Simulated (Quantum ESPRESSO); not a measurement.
# Hf2CO2 MXene, 1 layer, stepped through biaxial strain, part 3 of 7

What law, if any, do the results for Hf2CO2 MXene, 1 layer follow against biaxial strain?

Quantum ESPRESSO 7.5; plane-wave DFT, PBE, GBRV ultrasoft pseudopotentials.

So far. Step 2 (Variable-cell relaxation of the reference):  The last row is no step: it is a fresh SCF in the final cell with a new plane-wave basis, -0 meV from the row before. Step 3 (Relaxation with pw.x, -4 %): The relaxation lowers the energy by 18 meV an atom.

## (4) Ground state, -4 %

The self-consistent run of this member.

The input, m0.scf.in:

```
&control
  prefix = 'm0.scf'
  outdir = './out'
  pseudo_dir = './pseudo'
  calculation = 'scf'
  tprnfor = .true.
/
&system
  ibrav = 0
  nat = 5
  ntyp = 3
  ecutwfc = 40
  ecutrho = 200
  occupations = 'smearing'
  smearing = 'fd'
  degauss = 0.002
  nbnd = 24
/
&electrons
  conv_thr = 1e-09
  mixing_beta = 0.4
  electron_maxstep = 120
  mixing_mode = 'plain'
/
ATOMIC_SPECIES
  O   15.9990  o_pbe_v1.2.uspp.F.UPF
  Hf  178.4900  hf_pbe_v1.uspp.F.UPF
  C   12.0110  c_pbe_v1.2.uspp.F.UPF
CELL_PARAMETERS angstrom
  3.14110491648000 0.00000000000000 0.00000000000000
  -1.57055245824000 2.72027665344000 0.00000000000000
  0.00000000000000 0.00000000000000 19.95294679600000
ATOMIC_POSITIONS crystal
  O   0.333333333300 0.666666666700 0.379923666000
  Hf  0.666666666700 0.333333333300 0.429960992600
  C   0.000000000000 0.000000000000 0.500000000000
  Hf  0.333333333300 0.666666666700 0.570039007400
  O   0.666666666700 0.333333333300 0.620076334000
K_POINTS automatic
  12 12 1 0 0 0
```

Command:

```console
$ OMP_NUM_THREADS=1 mpirun -n 4 pw.x -nk 4 -in m0.scf.in > m0.scf.out
```

What it wrote:

```text
[banner, memory and clock lines left out]
Program PWSCF v.7.5 starts
[citation notice left out]

[...]
Message from routine setup:
[...]
bravais-lattice index     =            0
     lattice parameter (alat)  =       5.9358  a.u.
     unit-cell volume          =    1150.5332 (a.u.)^3
     number of atoms/cell      =            5
     number of atomic types    =            3
     number of electrons       =        40.00
     number of Kohn-Sham states=           24
     kinetic-energy cutoff     =      40.0000  Ry
     charge density cutoff     =     200.0000  Ry
     scf convergence threshold =      1.0E-09
     mixing beta               =       0.4000
     number of iterations used =            8  plain     mixing
     Exchange-correlation= SLA  PW   PBE  PBE
                           (   1   4   3   4   0   0   0)

[...]
PseudoPot. # 1 for O  read from file:
     ./pseudo/o_pbe_v1.2.uspp.F.UPF
     Pseudo is Ultrasoft + core correction, Zval =  6.0
     Generated by new atomic code, or converted to UPF format
     Using radial grid of  737 points,  5 beta functions with:
                l(1) =   0
                l(2) =   0
                l(3) =   1
                l(4) =   1
                l(5) =   2
     Q(r) pseudized with  8 coefficients,  rinner =    0.900   0.900   0.900
                                                       0.900   0.900

     PseudoPot. # 2 for Hf read from file:
     ./pseudo/hf_pbe_v1.uspp.F.UPF
     Pseudo is Ultrasoft + core correction, Zval = 12.0
     Generated by new atomic code, or converted to UPF format
     Using radial grid of  921 points,  8 beta functions with:
                l(1) =   0
                l(2) =   0
                l(3) =   0
                l(4) =   1
                l(5) =   1
                l(6) =   2
                l(7) =   2
                l(8) =   3
     Q(r) pseudized with  6 coefficients,  rinner =    1.200   1.200   1.200
                                                       1.200   1.200   1.200
                                                       1.200

     PseudoPot. # 3 for C  read from file:
     ./pseudo/c_pbe_v1.2.uspp.F.UPF
     Pseudo is Ultrasoft + core correction, Zval =  4.0
     Generated by new atomic code, or converted to UPF format
     Using radial grid of  721 points,  4 beta functions with:
                l(1) =   0
                l(2) =   0
                l(3) =   1
                l(4) =   1
     Q(r) pseudized with  8 coefficients,  rinner =    1.100   1.100   1.100

     atomic species   valence    mass     pseudopotential
     O                 6.00    15.99900     O ( 1.00)
     Hf               12.00   178.49000     Hf( 1.00)
     C                 4.00    12.01100     C ( 1.00)

     12 Sym. Ops., with inversion, found

[...]
number of k points=    19  Fermi-Dirac smearing, width (Ry)=  0.0020
[...]
Dense  grid:    55051 G-vectors     FFT dimensions: (  27,  27, 180)

     Smooth grid:    39145 G-vectors     FFT dimensions: (  24,  24, 160)

     Check: negative core charge=   -0.000019

     Initial potential from superposition of free atoms

     starting charge      36.0000, renormalised to      40.0000

     negative rho (up, down):  2.389E-01 0.000E+00
     Starting wfcs are   38 randomized atomic wfcs

     per-process dynamical memory:    60.8 Mb

     Self-consistent Calculation

     iteration #  1     ecut=    40.00 Ry     beta= 0.40
     Davidson diagonalization with overlap
     ethr =  1.00E-02,  avg # of iterations =  2.7

     negative rho (up, down):  2.273E-01 0.000E+00

     total energy              =    -393.38116875 Ry
     estimated scf accuracy    <       5.21625556 Ry

     iteration #  2     ecut=    40.00 Ry     beta= 0.40
[...]
negative rho (up, down):  2.254E-01 0.000E+00

[...]
total energy              =    -394.14438237 Ry
     estimated scf accuracy    <       2.19039198 Ry

     iteration #  3     ecut=    40.00 Ry     beta= 0.40
[...]
negative rho (up, down):  2.250E-01 0.000E+00

[...]
total energy              =    -394.52171304 Ry
     estimated scf accuracy    <       0.23822021 Ry

     iteration #  4     ecut=    40.00 Ry     beta= 0.40
[...]
negative rho (up, down):  2.264E-01 0.000E+00

[...]
total energy              =    -394.54356596 Ry
     estimated scf accuracy    <       0.01994566 Ry

     iteration #  5     ecut=    40.00 Ry     beta= 0.40
[...]
negative rho (up, down):  2.276E-01 0.000E+00

[...]
total energy              =    -394.54847721 Ry
     estimated scf accuracy    <       0.00373335 Ry

     iteration #  6     ecut=    40.00 Ry     beta= 0.40
[...]
c_bands:  1 eigenvalues not converged
[...]
negative rho (up, down):  2.287E-01 0.000E+00

[...]
total energy              =    -394.54922010 Ry
     estimated scf accuracy    <       0.00033348 Ry

[...]
iteration # 10     ecut=    40.00 Ry     beta= 0.40
[...]
negative rho (up, down):  2.286E-01 0.000E+00

[...]
total energy              =    -394.54921603 Ry
     estimated scf accuracy    <       0.00000063 Ry

     iteration # 11     ecut=    40.00 Ry     beta= 0.40
[...]
negative rho (up, down):  2.286E-01 0.000E+00

[...]
total energy              =    -394.54921615 Ry
     estimated scf accuracy    <       0.00000001 Ry

     iteration # 12     ecut=    40.00 Ry     beta= 0.40
[...]
negative rho (up, down):  2.286E-01 0.000E+00

[...]
total energy              =    -394.54921616 Ry
     estimated scf accuracy    <          3.7E-09 Ry

     iteration # 13     ecut=    40.00 Ry     beta= 0.40
[...]
negative rho (up, down):  2.286E-01 0.000E+00

[...]
End of self-consistent calculation

          k = 0.0000 0.0000 0.0000 (  4845 PWs)   bands (ev):

   -60.3556 -60.3385 -29.4225 -29.1062 -28.8061 -28.8061 -28.7831 -28.7831
   -17.6334 -17.5147  -9.4725  -4.9447  -3.8542  -3.8542  -3.5486  -3.5357
    -3.5357  -0.5624   1.1734   1.1734   3.6228   3.6540   3.6540   5.2161

          k = 0.0000 0.0962 0.0000 (  4849 PWs)   bands (ev):

   -60.3517 -60.3352 -29.4039 -29.1098 -28.8639 -28.8507 -28.8215 -28.7938
   -17.5743 -17.4719  -9.4642  -4.8601  -3.9449  -3.7878  -3.6911  -3.4910
    -3.3330  -0.3841   0.5482   0.9272   3.3895   3.9504   3.9525   5.2620

[...]
the Fermi energy is     1.4912 ev

!    total energy              =    -394.54921616 Ry
     estimated scf accuracy    <          3.5E-10 Ry
     smearing contrib. (-TS)   =      -0.00000001 Ry
     internal energy E=F+TS    =    -394.54921615 Ry

     The total energy is F=E-TS. E is the sum of the following terms:
     one-electron contribution =   -2035.74456658 Ry
     hartree contribution      =    1021.74834253 Ry
     xc contribution           =    -170.14441885 Ry
     ewald contribution        =     789.59142676 Ry

     convergence has been achieved in  13 iterations

     negative rho (up, down):  2.286E-01 0.000E+00

     Forces acting on atoms (cartesian axes, Ry/au):

     atom    1 type  1   force =    -0.00000000    0.00000000   -0.00011580
     atom    2 type  2   force =    -0.00000000   -0.00000000    0.00016847
     atom    3 type  3   force =     0.00000000    0.00000000    0.00000000
     atom    4 type  2   force =     0.00000000   -0.00000000   -0.00016847
     atom    5 type  1   force =     0.00000000    0.00000000    0.00011580

     Total force =     0.000289     Total SCF correction =     0.000083
     SCF correction compared to forces is large: reduce conv_thr to get better values

[...]
```

The job ended after 21 s (4 MPI ranks of Arm Neoverse V1, shared host; peak memory 0.7 GiB; 83 s of CPU time).

Read from the output:

| Item | Value |
| --- | --- |
| free energy | -5368.1156 eV |
| Fermi energy | 1.491 eV |
| valence top, on the run's zero | 1.173 eV |
| conduction bottom, on the run's zero | 1.823 eV |
| gap by band count | 0.6499 eV |

## (5) Potential by pp.x, -4 %

plot_num = 11 writes the bare and Hartree potential, from which vacuum levels or, in a crystal, the mean potential are read.

The input, m0.pot.in:

```
&inputpp
  prefix = 'm0.scf'
  outdir = './out'
  filplot = 'm0.pot.dat'
  plot_num = 11
/
```

Command:

```console
$ OMP_NUM_THREADS=1 mpirun -n 4 pp.x -in m0.pot.in > m0.pot.out
```

What it wrote:

```text
[banner, memory and clock lines left out]
Program POST-PROC v.7.5 starts

          URL

     ./out/m0.scf.save/

     IMPORTANT: XC functional enforced from input :
     Exchange-correlation= PBE
                           (   1   4   3   4   0   0   0)
     Any further DFT definition will be discarded
     Please, verify this is what you really want

     Check: negative core charge=   -0.000019

     negative rho (up, down):  2.286E-01 0.000E+00

     Calling punch_plot, plot_num =  11
     Writing data to file  m0.pot.dat
     Message from routine chdens:
     namelist plot not found or invalid, exiting
```

Elapsed: 1.1 s, on 4 MPI ranks; peak memory 0.13 GiB; 4 s of CPU time.

Read from the output:

```
slope of the potential above                                          : -8.74e-5 eV/Å
upper vacuum line continued to the top atoms, over the valence top    : 5.603 eV
slope of the potential below                                          : 2.62e-5 eV/Å
lower vacuum line continued to the bottom atoms, over the valence top : 5.603 eV
vacuum level at the upper face over the valence top of the mesh       : 5.603 eV
vacuum level at the lower face over the valence top of the mesh       : 5.603 eV
```

Electrostatic potential energy of an electron; zero at the highest filled level of the SCF mesh. Potential energy, planar mean against z:

```
z (Å)  potential energy, planar mean (eV)
    0                                5.60
    2                                5.60
    4                                5.60
    6                                5.51
    8                               -9.87
   10                               -8.02
   12                               -10.2
   14                                5.52
   16                                5.60
   18                                5.60
```

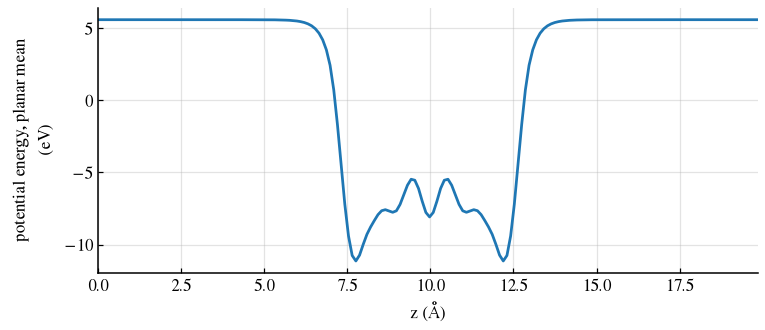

Potential energy, planar mean, plotted against z.

(Continued in part 4 of 7.)

[Logs are printed without paths, hosts, clocks, repeated set-up lines and the standing remarks that a program may print on its own settings, such as how far it seeks lower states.]

[Hosts, paths, dates, database ids (printed as entryN), source tags and the programs' standing remarks are cut or masked in the printed files.]

[Maps of the electrostatic potential energy from the unnamed code leave out the sawtooth potential of an applied field or a dipole correction, so their vacuum need not be flat; planar profiles and work functions include it.]
